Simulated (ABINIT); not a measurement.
# Infrared lines of BaZrO₃

BaZrO₃, cubic, space group Pm3̄m (No. 221); a = 4.150 Å. Zone-centre modes computed with LDA in ABINIT (a plane-wave cutoff of 980 eV and 6 × 6 × 6 k-points), at the computed lattice constants. Each line is drawn with a width of 12 cm⁻¹, chosen for the plot; the lines are those of transverse modes, and the longitudinal ones of polar modes lie higher.

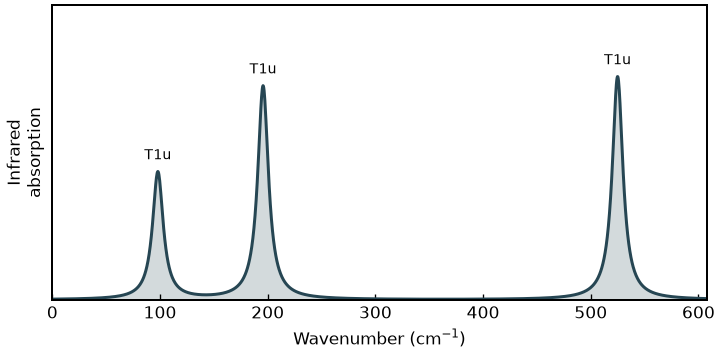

Of the 15 modes at the zone centre three are acoustic. The other 12 lie at four frequencies. In the infrared spectrum the T1u mode at 524.9 cm⁻¹ is the strongest. The vibrations raise the dielectric constant from 4.89 (electrons alone) to 62.6.

Measured cost of this study's runs, whether or not they are used above (ABINIT, LDA, BaZrO3, 5 atoms, k-mesh 6×6×6, cutoff 36 Ha), on shared hosts:

| run | hardware | wall time |
| --- | --- | --- |
| single point | 4 MPI ranks of Arm Neoverse V1 | 26 s |
| zone-centre linear response | 4 MPI ranks of Arm Neoverse V1 | 11 min |
| zone-centre analysis | 1 thread of Arm Neoverse V1 | 0.54 s |

Each time is that of one step. Some steps read the files of earlier runs, which need not all be listed here.
